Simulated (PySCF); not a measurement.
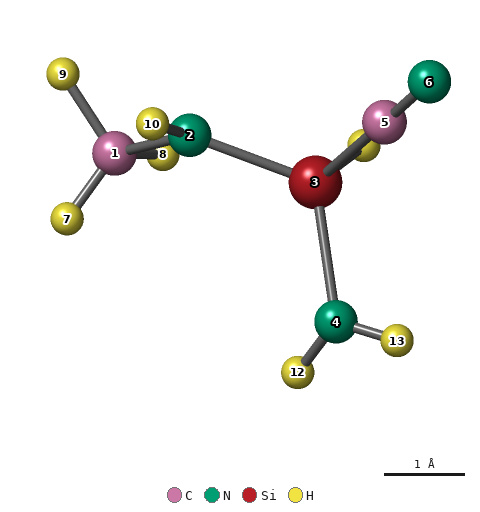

C₂H₇N₃Si, before the relaxation. Style: ball-and-stick. Shown at a tilt.

The start comes from GFN2-xTB. Its atoms were then displaced at random by about 0.03 Å.

All numbers below come from PySCF, PBE0-D3(BJ)/def2-SVP geometry optimisation, gas phase.

```xyz
13

C    -1.8332   -0.8572    0.1563
N    -0.8126   -0.0435    0.6921
Si    0.4681    0.5703   -0.2264
N     1.8683   -0.5580   -0.5828
C     1.4018    1.7345    0.9187
N     1.9642    2.5032    1.6150
H    -1.6929   -1.8680    0.1794
H    -1.9890   -0.4752   -0.9106
H    -2.8196   -0.5472    0.7501
H    -0.6706   -0.2354    1.7087
H    -0.0743    1.3064   -1.3023
H     1.5848   -1.3630   -1.1285
H     2.6268   -0.2182   -0.7615
```

### Predict the outcome.

The energy falls by 40.4 kcal/mol in 16 geometry steps. The largest move after the best rigid fit is that of H10, 1.27 Å. Largest moves by element: H 1.27 Å, N 0.74 Å, C 0.40 Å, Si 0.27 Å. Among the contacts that change: N4–H13 0.850 → 1.013 Å, Si3–N4 1.833 → 1.711 Å, C1–H9 1.192 → 1.105 Å, C1–H7 1.021 → 1.103 Å. Among the angles between lasting bonds that change: Si3–N4–H12 112.3° → 121.7°, N2–Si3–C5 105.7° → 114.7°, N2–C1–H9 105.0° → 113.4°. The run took 2.6 min on 1 thread of Arm Neoverse N1 (shared host).

Step by step:

| step | E − E(0), kcal/mol |
| --- | --- |
| 0 | 0.00 |
| 1 | -36.35 |
| 2 | -37.14 |
| 3 | -37.60 |
| 4 | -37.80 |
| 5 | -38.56 |
| 6 | -39.20 |
| 7 | -39.62 |
| 8 | -39.90 |
| 9 | -39.96 |
| 10 | -40.12 |
| 11 | -40.32 |
| 12 | -40.35 |
| 13 | -40.36 |
| 14 | -40.37 |
| 15 | -40.37 |
| 16 | -40.37 |

The structure at the end:

```xyz
13

C    -2.0156   -0.5396    0.3156
N    -0.5821   -0.6881    0.3996
Si    0.5850    0.3405   -0.3090
N     2.0632   -0.5009   -0.4968
C     1.0969    1.8014    0.7602
N     1.3759    2.7032    1.4348
H    -2.5161   -1.5139    0.1858
H    -2.2748    0.0751   -0.5601
H    -2.4588   -0.0471    1.2003
H    -0.2637   -1.2989    1.1449
H    -0.0772    0.9549   -1.4955
H     2.1406   -1.3142   -1.0954
H     2.9486   -0.0235   -0.3764
```

The end point in the same view:

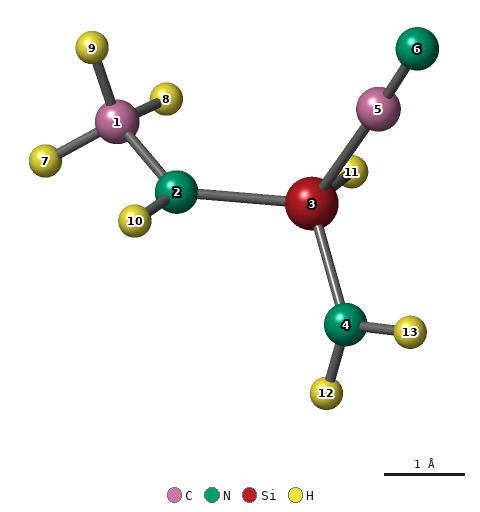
